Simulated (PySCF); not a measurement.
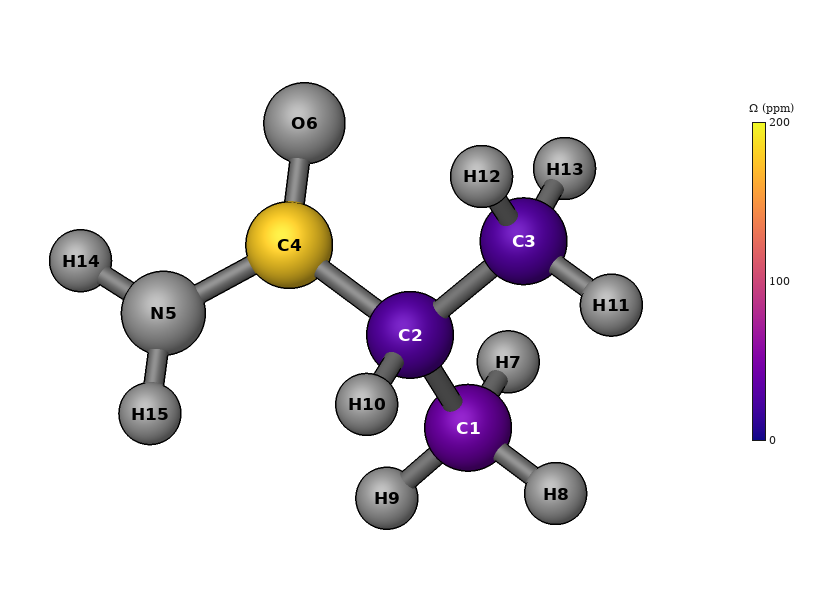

The C atoms are coloured by the span of their shielding tensor. The computed structure is the end point of a PBE0-D3(BJ)/def2-SVP optimisation. No frequency run is at hand to confirm it as a minimum. Properties computed with GIAO PBE0/pcSseg-1 NMR shielding, non-relativistic, gas phase (PySCF 2.14.0). Principal shieldings σ11 ≤ σ22 ≤ σ33, span Ω = σ33 − σ11, skew κ = 3(σiso − σ22)/Ω.

### Which C atom has the most anisotropic shielding?

C4, with a span of 179 ppm.

Give the shielding tensors of the C atoms.

```json
{"atom": "C1", "σ11": "142.2", "σ22": "155.5", "σ33": "184.9", "σiso": "160.9", "Ω": "42.6", "κ": "0.38"}
{"atom": "C2", "σ11": "135.6", "σ22": "143.6", "σ33": "166.1", "σiso": "148.4", "Ω": "30.5", "κ": "0.48"}
{"atom": "C3", "σ11": "153.1", "σ22": "160.2", "σ33": "182.7", "σiso": "165.4", "Ω": "29.6", "κ": "0.52"}
{"atom": "C4", "σ11": "−84.2", "σ22": "13.0", "σ33": "94.7", "σiso": "7.8", "Ω": "178.9", "κ": "−0.09"}
```

Shieldings and span in ppm.

Timing: the PBE0/pcSseg-1 NMR shielding run behind this (15 atoms in its input) took 15 s on one thread of Intel Xeon at 2.3 GHz. The host was shared with other jobs.
